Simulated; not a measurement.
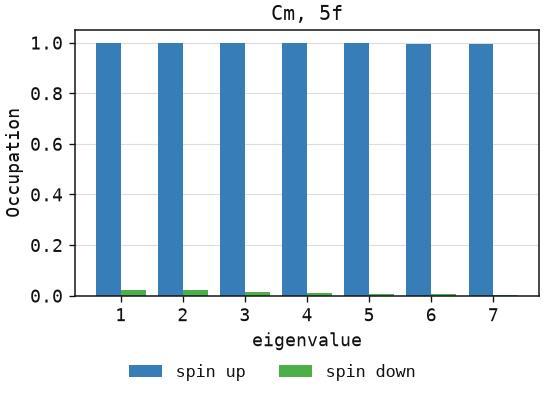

What does the plot show?

Eigenvalues of the local occupation matrix of the f shell (Löwdin-orthogonalised atomic projectors). System: a (100) slab cut from CmAs (Fm-3m), ended by CmAs planes, 8 atoms in the cell. Computed with an electronic-structure code: DFT PBE+U, scalar-relativistic, plane waves, PAW, Ueff = 4 eV on Cm f, spin-polarised, 6×6×1 k mesh, 420 eV cutoff.

Counting eigenvalues over 0.6 as filled, Cm has 7 filled f states (f⁷), 7 up and 0 down; the eigenvalues sum to 7.1.

The run may have settled in a state above the lowest, so this need not be the ground state. Spin-orbit coupling is left out, which matters for Cm.

Time and hardware: the run behind this (2 SCF iterations) took 61 s (wall time) on 4 threads of Intel Xeon 6975P-C (Granite Rapids). Shared host; development build.
